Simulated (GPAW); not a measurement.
# Magnetic state of Ni2 on Ru4 0001 from several starts

A self-consistent run ends on one state, which hangs on the start. Several orders of Ni2 on Ru4 0001 are started in GPAW and their energies compared.

Method: PBE; plane waves with GPAW's PAW setups, scalar-relativistic, in GPAW 26.7.0.

## Step 1: The starting structure

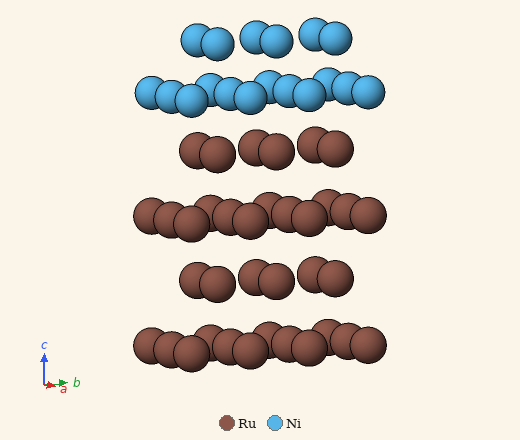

Start, viewed from the side, with the c axis up; ruthenium brown, nickel blue. 2×3×1 cells are drawn. Some periodic images of atoms are drawn too.

The cell holds 6 atoms: 4 Ru and 2 Ni. Its edges and angles: a = 2.706 Å, b = 2.706 Å, c = 22.084 Å, α = 90.0°, β = 90.0°, γ = 120.0°. ideal sites on the substrate's mesh, layer spacings from atomic volumes, unrelaxed, 12 A of vacuum. Vacuum lies along c.

## Step 2: Run 1 (ferro ++)

The parallel start comes first: it fits the smallest cell, keeps the most symmetry and shows whether parallel moments form.

The input, order1.py:

```python
import json
import numpy as np
from ase import Atoms
from ase.parallel import paropen, parprint
from gpaw import GPAW

atoms = Atoms(['Ru', 'Ru', 'Ru', 'Ru', 'Ni', 'Ni'],
    cell=[[2.706, 0.0, 0.0],
         [-1.353, 2.343465, 0.0],
         [0.0, 0.0, 22.084499]],
    scaled_positions=[[0.0, 0.0, 0.271684],
         [0.333333, 0.666667, 0.368794],
         [0.0, 0.0, 0.465904],
         [0.333333, 0.666667, 0.563015],
         [0.0, 0.0, 0.650485],
         [0.333333, 0.666667, 0.728316]],
    pbc=True,
    magmoms=[0.0, 0.0, 0.0, 0.0, 0.8, 0.8])
atoms.calc = GPAW(mode={'name': 'pw', 'ecut': 450},
    xc='PBE',
    kpts={'size': (18, 18, 1), 'gamma': True},
    occupations={'name': 'fermi-dirac', 'width': 0.05},
    convergence={'density': 1e-05, 'energy': 1e-05},
    maxiter=200,
    mixer={'name': 'pulay', 'beta': 0.03, 'nmaxold': 8, 'weight': 100},
    symmetry={'tolerance': 1e-4},
    txt='order1.txt')
e = atoms.get_potential_energy(force_consistent=True)
res = {'free_energy': e, 'energy_sigma0': atoms.get_potential_energy(), 'fermi_energy': atoms.calc.get_fermi_level()}
res['moments'] = atoms.get_magnetic_moments().tolist()
res['total'] = atoms.get_magnetic_moment()
parprint('site moments (muB):', np.round(res['moments'], 3))
parprint(f"total moment: {res['total']:.3f} muB")
parprint(f'free energy: {e:.6f} eV')
atoms.calc.write('order1.gpw')
with paropen('results.json', 'w') as f:
    json.dump(res, f)
```

Started as:

```bash
$ OMP_NUM_THREADS=1 mpirun -n 4 gpaw python order1.py > order1.log
```

Numbers of over 12 decimals in the logs are rounded to 6 here.

Output:

```text
site moments (muB): [ 0.005  0.009 -0.025 -0.008  0.34   0.667]
total moment: 0.933 muB
free energy: -49.917658 eV

--- order1.txt ---
Input parameters:
  mode=PW(ecut=450),
  convergence={'density': 1e-05, 'energy': 1e-05},
  kpts=MonkhorstPack(size=(18, 18, 1), gamma=True),
  maxiter=200,
  mixer=Pulay(name='pulay', nmaxold=8, beta=0.03, weight=100, sigma=0.015, g_ss=None),
  occupations=Occupations(name='fermi-dirac', width=0.05),
  symmetry=Symmetry(tolerance=0.0001),
  xc=XC(name='PBE')

Diagonalizing LCAO Hamiltonian
Converting LCAO to pw mode

        Ni

       Ni

        Ru

       Ru

        Ru

       Ru

Atoms  # Å, Bohr magnetons
|   | symbol |         x |        y |         z |    initial magnetic moments |
|---|--------|-----------|----------|-----------|-----------------------------|
| 0 |     Ru |  0.000000 | 0.000000 |  6.000005 | ( 0.0000,  0.0000,  0.0000) |
| 1 |     Ru | -0.000001 | 1.562311 |  8.144631 | ( 0.0000,  0.0000,  0.0000) |
| 2 |     Ru |  0.000000 | 0.000000 | 10.289256 | ( 0.0000,  0.0000,  0.0000) |
| 3 |     Ru | -0.000001 | 1.562311 | 12.433904 | ( 0.0000,  0.0000,  0.0000) |
| 4 |     Ni |  0.000000 | 0.000000 | 14.365635 | ( 0.0000,  0.0000,  0.8000) |
| 5 |     Ni | -0.000001 | 1.562311 | 16.084494 | ( 0.0000,  0.0000,  0.8000) |

Unit cell  # Å
| periodic |         x |        y |         z |   lengths |     angles |
|----------|-----------|----------|-----------|-----------|------------|
|      yes |  2.706000 | 0.000000 |  0.000000 |  2.706000 |  90.000000 |
|      yes | -1.353000 | 2.343465 |  0.000000 |  2.706000 |  90.000000 |
|      yes |  0.000000 | 0.000000 | 22.084499 | 22.084499 | 119.999997 |

Number of symmetries: 6

BZ-sampling:
  Number of BZ points: 324
  Number of IBZ points: 37

  Monkhorst-Pack size: [18, 18, 1]
  Monkhorst-Pack shift: [0.027778, 0.027778, 0.0]

K-points  # in reciprocal-cell coordinates
|     |                                coordinates |     weight |
|-----|--------------------------------------------|------------|
|   0 | ( -0.00000000,  -0.00000000,   0.00000000) | 0.00308642 |
|   1 | (  0.05555556,  -0.00000000,   0.00000000) | 0.01851852 |
|   2 | (  0.11111111,  -0.05555556,   0.00000000) | 0.01851852 |
|   3 | (  0.11111111,  -0.00000000,   0.00000000) | 0.01851852 |
|   4 | (  0.16666667,  -0.05555556,   0.00000000) | 0.03703704 |
|   5 | (  0.16666667,  -0.00000000,   0.00000000) | 0.01851852 |
|   6 | (  0.22222222,  -0.11111111,   0.00000000) | 0.01851852 |
|   7 | (  0.22222222,  -0.05555556,   0.00000000) | 0.03703704 |
|   8 | (  0.22222222,  -0.00000000,   0.00000000) | 0.01851852 |
|   9 | (  0.27777778,  -0.11111111,   0.00000000) | 0.03703704 |
| ... |                                            |            |
|  36 | (  0.50000000,   0.50000000,   0.00000000) | 0.00925926 |

Plane wave coefficients: 3065
Cutoff: 450.000000 eV

Spin-components: 2 (collinear spins)
Bands:           63
Projectors:      36
Spin-degeneracy: 1
Datatype:        complex128

Parallelization:
  kpt:    4
  domain: 1
  band:   1

Density:
  Valence electrons: 96.0
  Components: 2
  Grid points: [ 14  14 112]
  Charge: 0.0  # |e|

Potential:
  Grid points: [ 14  14 112]

species:
  Ru:
    name:    Ruthenium
    Z:       44.0
    valence: 16
    core:    28
    charge:  0.0  # [|e|]
    compensation charges:
      type: gauss
      rc: 0.39  # [Å]
      lmax: 2
    cutoffs:
      filter: 2.16  # [Å]
      core: 1.30  # [Å]
    projectors
    | kind |    occ | energy [eV] | rcut [Å] |
    |------|--------|-------------|----------|
    |   4s |  2.000 |     -76.316 |    1.281 |
    |   5s |  1.000 |      -4.236 |    1.281 |
    |   4p |  6.000 |     -46.423 |    1.286 |
    |   5p |  0.000 |      -0.913 |    1.286 |
    |   4d |  7.000 |      -5.203 |    1.254 |
    |    d |        |      22.008 |    1.254 |

    Using partial waves for Ru as LCAO basis

  Ni:
    name:    Nickel
    Z:       28.0
    valence: 16
    core:    12
    charge:  0.0  # [|e|]
    compensation charges:
      type: gauss
      rc: 0.36  # [Å]
      lmax: 2
    cutoffs:
      filter: 2.14  # [Å]
      core: 1.98  # [Å]
    projectors
    | kind |    occ | energy [eV] | rcut [Å] |
    |------|--------|-------------|----------|
    |   4s |  2.000 |      -5.642 |    1.164 |
    |   3p |  6.000 |     -71.394 |    1.207 |
    |   4p |  0.000 |      -1.226 |    1.207 |
    |   3d |  8.000 |      -8.875 |    1.138 |
    |    s |        |      21.570 |    1.164 |
    |    d |        |      18.337 |    1.138 |

    Using partial waves for Ni as LCAO basis

Reference energy: -575716.496826  # eV

eigensolver:
  PPCG
  Converge bands: occupied
  niter=2

density mixing:
  Pulay-Mixer
  Linear mixing parameters: 0.03
  Old densities: 8
  Fourier metric: weight=100, sigma=0.015

occupation numbers:
  Fermi-Dirac:
    width: 0.0500  # eV

poisson solver:
  ecut: 3600.000000  # eV

xc functional:
  name: PBE with 2 nearest neighbor stencil

convergence criteria:
- Maximum integral of absolute [dens]ity change: 1e-05 electrons / valence electron
- Maximum [total energy] change in last 3 cyles: 1e-05 eV / valence electron
- Maximum integral of absolute [eigenst]ate change: 4e-08 eV^2 / valence electron
maximum number of iterations: 200

SCF iterations
|iter     |      energy | eigst |  dens |  magmom |
|---------|-------------|-------|-------|---------|
|iter:   1|       0s |  -58.840123 | +0.43 |       |  +1.6015|
|iter:   2|       4s |  -67.328076 | -0.80 | -0.94 |  +1.5585|
|iter:   3|       8s |  -55.038997 | -1.17 | -0.76 |  +1.5619|
|iter:   4|      12s |  -52.045597 | -1.52 | -1.00 |  +1.4930|
|iter:   5|      16s |  -51.723810 | -2.57 | -1.18 |  +1.4796|
|iter:   6|      19s |  -51.501068 | -2.27 | -1.20 |  +1.4526|
|iter:   7|      23s |  -62.158651 | -0.80 | -1.18 |  +1.2175|
|iter:   8|      27s |  -51.389700 | -1.00 | -0.75 |  +1.2358|
|iter:   9|      31s |  -50.708515 | -1.72 | -1.28 |  +1.1504|
|iter:  10|      35s |  -50.184724 | -2.51 | -1.39 |  +1.1727|
[... 37 iterations left out ...]
|iter:  48|     171s |  -49.878628c| -8.72c| -4.49 |  +0.9353|
|iter:  49|     173s |  -49.878627c| -8.44c| -4.49 |  +0.9352|
|iter:  50|     177s |  -49.878631c| -7.89c| -4.52 |  +0.9345|
|iter:  51|     179s |  -49.878632c| -8.46c| -4.63 |  +0.9344|
|iter:  52|     181s |  -49.878633c| -7.92c| -4.66 |  +0.9340|
|iter:  53|     185s |  -49.878633c| -7.83c| -4.71 |  +0.9335|
|iter:  54|     187s |  -49.878632c| -8.66c| -4.86 |  +0.9334|
|iter:  55|     188s |  -49.878634c| -8.15c| -4.90 |  +0.9332|
|iter:  56|     190s |  -49.878634c| -8.41c| -4.92 |  +0.9328|
|iter:  57|     192s |  -49.878634c| -8.95c| -5.02c|  +0.9328|

Converged in 57 steps
Energy contributions relative to reference atoms: (reference = -575716.496826)

Energy contributions:
  Kinetic:          -1.048019
  Coulomb:         -10.267997
  Zero:             -0.560170
  External:          0.000000
  Xc:              -37.963425
  Entropy:          -0.078046
  Spinorbit:         0.000000
  ----------------------------
  Free energy:     -49.917658
  Extrapolated:    -49.878634

dipole moment: (-20.562915, -16.363337, 0.011342)  # |e|*Ang

Total magnetic moment: (0.000000, 0.000000, 0.932768)

Local magnetic moments
|        x |        y |         z |
|----------|----------|-----------|
| 0.000000 | 0.000000 |  0.005408 |  # Ru   0
| 0.000000 | 0.000000 |  0.009086 |  # Ru   1
| 0.000000 | 0.000000 | -0.024734 |  # Ru   2
| 0.000000 | 0.000000 | -0.008438 |  # Ru   3
| 0.000000 | 0.000000 |  0.339548 |  # Ni   4
| 0.000000 | 0.000000 |  0.667052 |  # Ni   5

Fermi level: 4.327
Eigenvalues  # (at kpt = [-0.000, -0.000, 0.000])
| band index |      eig [eV] | occ [0-1] |      eig [eV] | occ [0-1] |
|------------|---------------|-----------|---------------|-----------|
|          0 |       -68.853 |     1.000 |       -68.852 |     1.000 |
|        ... |               |           |               |           |
|         42 |         2.394 |     1.000 |         2.656 |     1.000 |
|         43 |         2.876 |     1.000 |         3.307 |     1.000 |
|         44 |         2.930 |     1.000 |         3.330 |     1.000 |
|         45 |         2.930 |     1.000 |         3.330 |     1.000 |
|         46 |         3.474 |     1.000 |         3.575 |     1.000 |
|         47 |         3.542 |     1.000 |         3.748 |     1.000 |
|         48 |         3.542 |     1.000 |         3.748 |     1.000 |
|         49 |         3.840 |     1.000 |         4.409 |     0.162 |
|         50 |         3.840 |     1.000 |         4.409 |     0.162 |
|         51 |         4.523 |     0.019 |         4.613 |     0.003 |
|         52 |         4.523 |     0.019 |         4.613 |     0.003 |
|         53 |         4.996 |     0.000 |         4.997 |     0.000 |
|         54 |         5.194 |     0.000 |         5.207 |     0.000 |
|         55 |         5.194 |     0.000 |         5.207 |     0.000 |
|         56 |         5.443 |     0.000 |         5.442 |     0.000 |
|         57 |         5.443 |     0.000 |         5.442 |     0.000 |
|        ... |               |           |               |           |
|         62 |        13.748 |     0.000 |        13.753 |     0.000 |

No gap
No difference between direct/indirect transitions
```

It took 3.4 min on 4 MPI ranks of AMD EPYC 7B13 (Zen 3), shared host; peak memory 1.1 GiB; 14 min of CPU time.

Spin moment in the augmentation sphere by atom:

| atom | spin moment in the augmentation sphere (μB) |
| --- | --- |
| Ru1 | 0.005 |
| Ru2 | 0.009 |
| Ru3 | -0.025 |
| Ru4 | -0.008 |
| Ni5 | 0.340 |
| Ni6 | 0.667 |

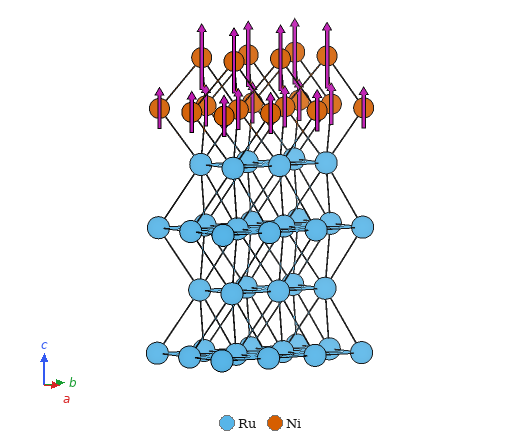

Spin moment in the augmentation sphere as arrows, the longest 0.667 μB. Up and down stand for the sign. Arrows give size and sign along the axis of quantisation, drawn up and down the page. Bonds to atoms that aren't drawn are left out. 2×3×1 cells are drawn. Some periodic images of atoms are drawn too.

This step gave:

- magnetization: 0.9328 μB
- final state: ferromagnetic

After 57 cycles the largest moment stands at 0.667 μB.

## Step 3: Run 2 (antiferro +-)

Another pattern of signs weighs the neighbour shells otherwise.

order2.py is the script of step 2 with these lines changed:

```diff
@@ -17,3 +17,3 @@
     pbc=True,
-    magmoms=[0.0, 0.0, 0.0, 0.0, 0.8, 0.8])
+    magmoms=[0.0, 0.0, 0.0, 0.0, 0.8, -0.8])
 atoms.calc = GPAW(mode={'name': 'pw', 'ecut': 450},
@@ -26,3 +26,3 @@
     symmetry={'tolerance': 1e-4},
-    txt='order1.txt')
+    txt='order2.txt')
 e = atoms.get_potential_energy(force_consistent=True)
@@ -34,3 +34,3 @@
 parprint(f'free energy: {e:.6f} eV')
-atoms.calc.write('order1.gpw')
+atoms.calc.write('order2.gpw')
 with paropen('results.json', 'w') as f:
```

Started as:

```bash
$ OMP_NUM_THREADS=1 mpirun -n 4 gpaw python order2.py > order2.log
```

Output:

```text
site moments (muB): [-0.005 -0.009  0.025  0.008 -0.339 -0.667]
total moment: -0.931 muB
free energy: -49.917658 eV

--- order2.txt ---
Input parameters:
  mode=PW(ecut=450),
  convergence={'density': 1e-05, 'energy': 1e-05},
  kpts=MonkhorstPack(size=(18, 18, 1), gamma=True),
  maxiter=200,
  mixer=Pulay(name='pulay', nmaxold=8, beta=0.03, weight=100, sigma=0.015, g_ss=None),
  occupations=Occupations(name='fermi-dirac', width=0.05),
  symmetry=Symmetry(tolerance=0.0001),
  xc=XC(name='PBE')

Diagonalizing LCAO Hamiltonian
Converting LCAO to pw mode

        Ni

       Ni

        Ru

       Ru

        Ru

       Ru

Atoms  # Å, Bohr magnetons
|   | symbol |         x |        y |         z |    initial magnetic moments |
|---|--------|-----------|----------|-----------|-----------------------------|
| 0 |     Ru |  0.000000 | 0.000000 |  6.000005 | ( 0.0000,  0.0000,  0.0000) |
| 1 |     Ru | -0.000001 | 1.562311 |  8.144631 | ( 0.0000,  0.0000,  0.0000) |
| 2 |     Ru |  0.000000 | 0.000000 | 10.289256 | ( 0.0000,  0.0000,  0.0000) |
| 3 |     Ru | -0.000001 | 1.562311 | 12.433904 | ( 0.0000,  0.0000,  0.0000) |
| 4 |     Ni |  0.000000 | 0.000000 | 14.365635 | ( 0.0000,  0.0000,  0.8000) |
| 5 |     Ni | -0.000001 | 1.562311 | 16.084494 | ( 0.0000,  0.0000, -0.8000) |

Unit cell  # Å
| periodic |         x |        y |         z |   lengths |     angles |
|----------|-----------|----------|-----------|-----------|------------|
|      yes |  2.706000 | 0.000000 |  0.000000 |  2.706000 |  90.000000 |
|      yes | -1.353000 | 2.343465 |  0.000000 |  2.706000 |  90.000000 |
|      yes |  0.000000 | 0.000000 | 22.084499 | 22.084499 | 119.999997 |

Number of symmetries: 6

BZ-sampling:
  Number of BZ points: 324
  Number of IBZ points: 37

  Monkhorst-Pack size: [18, 18, 1]
  Monkhorst-Pack shift: [0.027778, 0.027778, 0.0]

Plane wave coefficients: 3065
Cutoff: 450.000000 eV

Spin-components: 2 (collinear spins)
Bands:           62
Projectors:      36
Spin-degeneracy: 1
Datatype:        complex128

Parallelization:
  kpt:    4
  domain: 1
  band:   1

Density:
  Valence electrons: 96.0
  Components: 2
  Grid points: [ 14  14 112]
  Charge: 0.0  # |e|

Potential:
  Grid points: [ 14  14 112]

[... setups left out ...]
Reference energy: -575716.496826  # eV

eigensolver:
  PPCG
  Converge bands: occupied
  niter=2

density mixing:
  Pulay-Mixer
  Linear mixing parameters: 0.03
  Old densities: 8
  Fourier metric: weight=100, sigma=0.015

occupation numbers:
  Fermi-Dirac:
    width: 0.0500  # eV

poisson solver:
  ecut: 3600.000000  # eV

xc functional:
  name: PBE with 2 nearest neighbor stencil

convergence criteria:
- Maximum integral of absolute [dens]ity change: 1e-05 electrons / valence electron
- Maximum [total energy] change in last 3 cyles: 1e-05 eV / valence electron
- Maximum integral of absolute [eigenst]ate change: 4e-08 eV^2 / valence electron
maximum number of iterations: 200

SCF iterations
|iter     |      energy | eigst |  dens |  magmom |
|---------|-------------|-------|-------|---------|
|iter:   1|       0s |  -58.839935 | +0.44 |       |  +0.0000|
|iter:   2|       4s |  -67.127639 | -0.75 | -0.94 |  +0.0014|
|iter:   3|       7s |  -55.039173 | -1.12 | -0.76 |  -0.0070|
|iter:   4|      11s |  -51.931412 | -1.43 | -1.00 |  -0.0123|
|iter:   5|      15s |  -51.684964 | -2.51 | -1.18 |  -0.0099|
|iter:   6|      18s |  -51.236101 | -2.22 | -1.18 |  -0.0057|
|iter:   7|      22s |  -61.318552 | -0.80 | -1.22 |  -0.0258|
|iter:   8|      25s |  -52.193551 | -0.88 | -0.75 |  -0.0266|
|iter:   9|      29s |  -50.335955 | -1.92 | -1.24 |  -0.0333|
|iter:  10|      33s |  -54.961854 | -1.52 | -1.48 |  -0.0221|
[... 52 iterations left out ...]
|iter:  63|     216s |  -49.878631c| -8.10c| -4.43 |  -0.9314|
|iter:  64|     218s |  -49.878631c| -7.81c| -4.46 |  -0.9312|
|iter:  65|     222s |  -49.878636c| -8.04c| -4.50 |  -0.9307|
|iter:  66|     223s |  -49.878636c| -8.16c| -4.56 |  -0.9307|
|iter:  67|     225s |  -49.878636c| -8.55c| -4.61 |  -0.9308|
|iter:  68|     227s |  -49.878637c| -8.29c| -4.66 |  -0.9311|
|iter:  69|     228s |  -49.878637c| -8.12c| -4.79 |  -0.9312|
|iter:  70|     230s |  -49.878637c| -8.65c| -4.89 |  -0.9312|
|iter:  71|     232s |  -49.878637c| -8.59c| -4.92 |  -0.9313|
|iter:  72|     233s |  -49.878638c| -8.73c| -5.02c|  -0.9313|

Converged in 72 steps
Energy contributions relative to reference atoms: (reference = -575716.496826)

Energy contributions:
  Kinetic:          -1.066955
  Coulomb:         -10.248227
  Zero:             -0.561138
  External:          0.000000
  Xc:              -37.963297
  Entropy:          -0.078040
  Spinorbit:         0.000000
  ----------------------------
  Free energy:     -49.917658
  Extrapolated:    -49.878638

dipole moment: (-20.562870, -16.363284, 0.011335)  # |e|*Ang

Total magnetic moment: (0.000000, 0.000000, -0.931288)

Local magnetic moments
|        x |        y |         z |
|----------|----------|-----------|
| 0.000000 | 0.000000 | -0.005060 |  # Ru   0
| 0.000000 | 0.000000 | -0.009065 |  # Ru   1
| 0.000000 | 0.000000 |  0.024793 |  # Ru   2
| 0.000000 | 0.000000 |  0.008166 |  # Ru   3
| 0.000000 | 0.000000 | -0.338773 |  # Ni   4
| 0.000000 | 0.000000 | -0.666678 |  # Ni   5

Fermi level: 4.327
Eigenvalues  # (at kpt = [-0.000, -0.000, 0.000])
| band index |      eig [eV] | occ [0-1] |      eig [eV] | occ [0-1] |
|------------|---------------|-----------|---------------|-----------|
|          0 |       -68.852 |     1.000 |       -68.853 |     1.000 |
|        ... |               |           |               |           |
|         42 |         2.656 |     1.000 |         2.394 |     1.000 |
|         43 |         3.307 |     1.000 |         2.876 |     1.000 |
|         44 |         3.330 |     1.000 |         2.930 |     1.000 |
|         45 |         3.330 |     1.000 |         2.930 |     1.000 |
|         46 |         3.575 |     1.000 |         3.474 |     1.000 |
|         47 |         3.748 |     1.000 |         3.542 |     1.000 |
|         48 |         3.748 |     1.000 |         3.542 |     1.000 |
|         49 |         4.409 |     0.162 |         3.840 |     1.000 |
|         50 |         4.409 |     0.162 |         3.840 |     1.000 |
|         51 |         4.613 |     0.003 |         4.523 |     0.019 |
|         52 |         4.613 |     0.003 |         4.523 |     0.019 |
|         53 |         4.996 |     0.000 |         4.996 |     0.000 |
|         54 |         5.207 |     0.000 |         5.194 |     0.000 |
|         55 |         5.207 |     0.000 |         5.194 |     0.000 |
|         56 |         5.442 |     0.000 |         5.443 |     0.000 |
|         57 |         5.442 |     0.000 |         5.443 |     0.000 |
|        ... |               |           |               |           |
|         61 |        11.711 |     0.000 |        11.713 |     0.000 |

No gap
No difference between direct/indirect transitions
```

The job ended after 4.1 min (4 MPI ranks; peak memory 1.1 GiB; 16 min of CPU time).

Spin moment in the augmentation sphere by atom:

| atom | spin moment in the augmentation sphere (μB) |
| --- | --- |
| Ru1 | -0.005 |
| Ru2 | -0.009 |
| Ru3 | 0.025 |
| Ru4 | 0.008 |
| Ni5 | -0.339 |
| Ni6 | -0.667 |

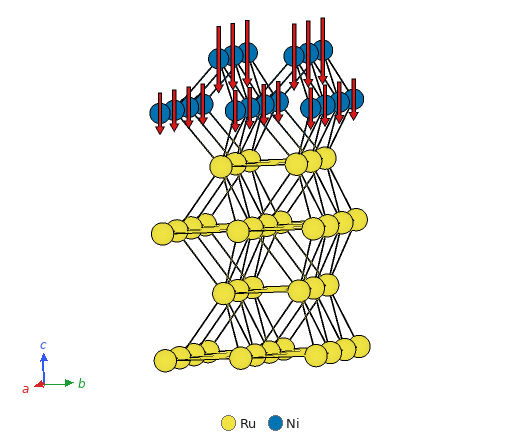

Spin moment in the augmentation sphere as arrows, the longest 0.667 μB. Up and down stand for the sign. Arrows give size and sign along the axis of quantisation, drawn up and down the page. Bonds to atoms that aren't drawn are left out. 3×2×1 cells are drawn. Some periodic images of atoms are drawn too.

Numbers from this step:

```
magnetization : -0.9313 μB
final state   : ferromagnetic
```

On 1 Ni atom the moment turned against its typed sign.

It lies level with the first start, and its largest moment is 0.667 μB against 0.667 μB.

## Step 4: The states side by side

These are free energies at a smearing of 0.05 eV, so its entropy term is in the differences. They are divided by the number of seeded atoms, so that cells of unlike size compare.

Orders:

| start | final state | typed order kept | energy over the lowest (meV a seeded atom) | largest site moment (μB) | net moment (μB a primitive cell) | mesh matched | CPU time (s) |
| --- | --- | --- | --- | --- | --- | --- | --- |
| ferro ++ | ferromagnetic | yes | 0 | 0.6671 | 0.9328 | yes | 820.6 |
| antiferro +- | ferromagnetic | no | 0 | 0.6667 | 0.9313 | yes | 987.3 |

## Step 5: Outcome

```json
{"lowest state found": "ferromagnetic (typed ferro ++)", "largest site moment": "0.667 μB"}
```

What this shows: The lowest state found is ferromagnetic, reached from the start ferro ++, with moments up to 0.667 μB. All starts that keep moments end in one and the same state, so no two orders were compared. 1 start left the typed pattern (a sign turned or a seeded moment died), so such an energy belongs to the state reached, not the one typed. This is the lowest of 2 finished starts, no proof of the ground state.

[Logs and program files are shortened in this print: banners, set-up blocks, solver, clock and traceback lines can be left out without a mark of their own.]

[Logs are printed without paths, hosts, clocks, repeated set-up lines and the standing remarks that a program may print on its own settings, such as how far it seeks lower states.]

[Hosts, paths, dates, database ids (printed as entryN), source tags and the programs' standing remarks are cut or masked in the printed files.]

[Where a cell is said to come from a database of computed structures, the database is the Materials Project.]
